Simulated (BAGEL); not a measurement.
# CH7AlN− (SMILES C[NH][AlH3-]): HF/6-31G(d) (density fitting with qzvpp-jkfit, spherical functions)

Aim: the energy change on altering one bond length of CH7AlN− at HF/6-31G* (density fitting with qzvpp-jkfit, spherical functions), from 2 runs. 

The results are computed with BAGEL 1.2.2.

4 further runs of the same task are left out: 3 that didn't finish, 1 set aside as unsound or not needed.

## Step 1: The molecule

CH7AlN− has 10 atoms, charge -1, and is taken as a singlet. SMILES: `C[NH][AlH3-]`. Geometry: a GFN2-xTB relaxation, a rough one for these elements and not checked as a minimum.

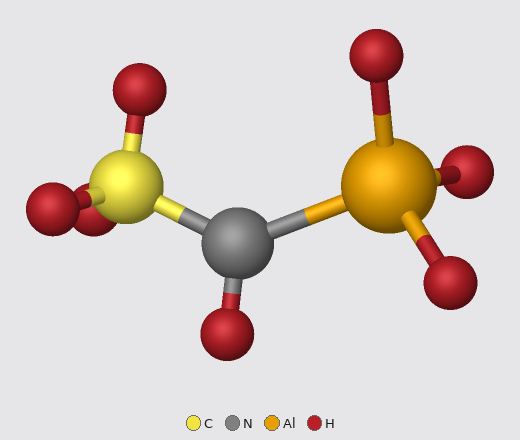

The structure, seen from a chosen angle (carbon yellow, nitrogen grey, aluminium amber, hydrogen red).

## Step 2: A single-point energy at HF/6-31G(d) (density fitting with qzvpp-jkfit, spherical functions)

The input, input.json:

```json
{ "bagel" : [

{
  "title" : "molecule",
  "basis" : "6-31gs.json",
  "df_basis" : "qzvpp-jkfit",
  "angstrom" : true,
  "geometry" : [
    { "atom" : "C", "xyz" : [      -0.123090,       0.632070,      -1.350150 ] },
    { "atom" : "N", "xyz" : [      -0.545150,       0.059290,      -0.102870 ] },
    { "atom" : "Al", "xyz" : [       0.365670,      -0.636120,       1.341020 ] },
    { "atom" : "H", "xyz" : [      -0.439620,       0.042860,      -2.233040 ] },
    { "atom" : "H", "xyz" : [      -0.497040,       1.662550,      -1.503560 ] },
    { "atom" : "H", "xyz" : [       0.966450,       0.671300,      -1.351810 ] },
    { "atom" : "H", "xyz" : [      -1.561440,       0.035010,      -0.063020 ] },
    { "atom" : "H", "xyz" : [       0.643850,      -2.221140,       1.133870 ] },
    { "atom" : "H", "xyz" : [      -0.587960,      -0.390840,       2.634380 ] },
    { "atom" : "H", "xyz" : [       1.778340,       0.145010,       1.495190 ] }
  ]
},

{ "title" : "hf", "charge" : -1 },

{ "title" : "print", "file" : "orbitals.molden", "orbitals" : true }

]}
```

The basis set 6-31G* is read from a file made from the Basis Set Exchange's data (not shown).

Command:

```
$ BAGEL_NUM_THREADS=1 BAGEL input.json > input.out
```

What it wrote:

```text
* using 1 threads per process

  ===============================================================
  ===============================================================

  *** Geometry ***

  { "atom" : "C", "xyz" : [     -0.232606,      1.194439,     -2.551414 ] },
  { "atom" : "N", "xyz" : [     -1.030184,      0.112042,     -0.194396 ] },
  { "atom" : "Al", "xyz" : [      0.691016,     -1.202093,      2.534161 ] },
  { "atom" : "H", "xyz" : [     -0.830761,      0.080994,     -4.219834 ] },
  { "atom" : "H", "xyz" : [     -0.939269,      3.141764,     -2.841317 ] },
  { "atom" : "H", "xyz" : [      1.826326,      1.268573,     -2.554551 ] },
  { "atom" : "H", "xyz" : [     -2.950694,      0.066159,     -0.119091 ] },
  { "atom" : "H", "xyz" : [      1.216700,     -4.197346,      2.142704 ] },
  { "atom" : "H", "xyz" : [     -1.111083,     -0.738581,      4.978257 ] },
  { "atom" : "H", "xyz" : [      3.360576,      0.274029,      2.825500 ] },

  Number of auxiliary basis functions:      406

  Since a DF basis is specified, we compute 2- and 3-index integrals:
    o Being stored without compression. Storage requirement is 0.012 GB

  Number of basis functions:       60
  Number of electrons      :       33

    * METHOD: MOLECULE                             0.12

  *** RHF ***

  === Nuclear Repulsion ===
   106.0421451361

      * DIIS with orbital gradients will be used.

  === RHF iteration (6-31gs.json) ===
      0       -338.08130221          0.02695592           0.02
      1       -338.22336566          0.01594143           0.02
      2       -338.28990437          0.00192541           0.02
      3       -338.29129897          0.00028585           0.02
      4       -338.29133135          0.00008141           0.02
      5       -338.29133405          0.00002322           0.02
      6       -338.29133432          0.00000754           0.02
      7       -338.29133435          0.00000130           0.02
      8       -338.29133436          0.00000043           0.02
      9       -338.29133436          0.00000015           0.02
     10       -338.29133436          0.00000004           0.02
     11       -338.29133436          0.00000001           0.02
    * SCF iteration converged.

    * Permanent dipole moment:
           (    0.780233,    -0.869645,     1.834488) a.u.

    * METHOD: HF                                   0.32

    * METHOD: PRINT                                0.01

  ===============================================================
```

It took 0.66 s on 1 thread of AMD EPYC 9R45 (Zen 5), shared host.

## Step 3: The distorted shape at the same level

The input, job.json:

```json
{ "bagel": [

{
  "title": "molecule",
  "basis": "6-31gs.json",
  "df_basis": "qzvpp-jkfit",
  "angstrom": true,
  "geometry": [
    { "atom": "C", "xyz": [      -0.851764,       1.188412,      -2.505291 ] },
    { "atom": "N", "xyz": [      -1.273824,       0.615632,      -1.258011 ] },
    { "atom": "Al", "xyz": [       0.365670,      -0.636120,       1.341020 ] },
    { "atom": "H", "xyz": [      -1.168294,       0.599202,      -3.388181 ] },
    { "atom": "H", "xyz": [      -1.225714,       2.218892,      -2.658701 ] },
    { "atom": "H", "xyz": [       0.237776,       1.227642,      -2.506951 ] },
    { "atom": "H", "xyz": [      -2.290114,       0.591352,      -1.218161 ] },
    { "atom": "H", "xyz": [       0.643850,      -2.221140,       1.133870 ] },
    { "atom": "H", "xyz": [      -0.587960,      -0.390840,       2.634380 ] },
    { "atom": "H", "xyz": [       1.778340,       0.145010,       1.495190 ] }
  ]
},

{
  "title": "hf",
  "charge": -1
},

{
  "title": "print",
  "file": "orbitals.molden",
  "orbitals": true
}

]}
```

The basis set 6-31G* is read from a file made from the Basis Set Exchange's data (not shown).

Command:

```
$ BAGEL_NUM_THREADS=1 BAGEL job.json > job.out
```

What it wrote:

```text
* using 1 threads per process

  ===============================================================
  ===============================================================

  *** Geometry ***

  { "atom" : "C", "xyz" : [     -1.609601,      2.245773,     -4.734314 ] },
  { "atom" : "N", "xyz" : [     -2.407178,      1.163376,     -2.377296 ] },
  { "atom" : "Al", "xyz" : [      0.691016,     -1.202093,      2.534161 ] },
  { "atom" : "H", "xyz" : [     -2.207756,      1.132328,     -6.402734 ] },
  { "atom" : "H", "xyz" : [     -2.316264,      4.193098,     -5.024217 ] },
  { "atom" : "H", "xyz" : [      0.449332,      2.319907,     -4.737451 ] },
  { "atom" : "H", "xyz" : [     -4.327688,      1.117493,     -2.301991 ] },
  { "atom" : "H", "xyz" : [      1.216700,     -4.197346,      2.142704 ] },
  { "atom" : "H", "xyz" : [     -1.111083,     -0.738581,      4.978257 ] },
  { "atom" : "H", "xyz" : [      3.360576,      0.274029,      2.825500 ] },

  Number of auxiliary basis functions:      406

  Since a DF basis is specified, we compute 2- and 3-index integrals:
    o Being stored without compression. Storage requirement is 0.012 GB

  Number of basis functions:       60
  Number of electrons      :       33

    * METHOD: MOLECULE                             0.11

  *** RHF ***

  === Nuclear Repulsion ===
    85.0728135853

      * DIIS with orbital gradients will be used.

  === RHF iteration (6-31gs.json) ===
      0       -337.91854846          0.02791754           0.02
      1       -338.03592566          0.02100873           0.02
      2       -338.17034126          0.00224519           0.02
      3       -338.17247374          0.00038621           0.02
      4       -338.17254912          0.00013102           0.02
      5       -338.17255839          0.00003206           0.02
      6       -338.17255945          0.00000936           0.02
      7       -338.17255957          0.00000374           0.02
      8       -338.17255960          0.00000193           0.02
      9       -338.17255960          0.00000099           0.02
     10       -338.17255960          0.00000041           0.02
     11       -338.17255960          0.00000014           0.02
     12       -338.17255960          0.00000005           0.02
     13       -338.17255960          0.00000002           0.02
     14       -338.17255960          0.00000001           0.02
    * SCF iteration converged.

    * Permanent dipole moment:
           (   -0.152897,    -0.006269,     0.086462) a.u.

    * METHOD: HF                                   0.38

    * METHOD: PRINT                                0.01

  ===============================================================
```

Wall time 0.71 s (1 thread of AMD EPYC 9R45 (Zen 5), shared host).

## Step 4: What came out

Level: HF/6-31G* (density fitting with qzvpp-jkfit, spherical functions).

```
                                                              quantity          value
                                             first shape: total energy  -338.29133 Eh
                                              first shape: HOMO energy       -3.79 eV
                                              first shape: LUMO energy        8.53 eV
    first shape: HOMO–LUMO gap (to an unbound level, set by the basis)       12.32 eV
                                         distorted shape: total energy  -338.17256 Eh
                                          distorted shape: HOMO energy       -2.10 eV
                                          distorted shape: LUMO energy        5.95 eV
distorted shape: HOMO–LUMO gap (to an unbound level, set by the basis)        8.05 eV
    energy change with the N2–Al3 bond stretched from 1.843 to 3.318 Å       3.232 eV
```

With the N2–Al3 bond stretched from 1.843 to 3.318 Å the energy rises by 3.23 eV (312 kJ/mol). The first shape isn't relaxed at this level, so the change isn't measured from a minimum.
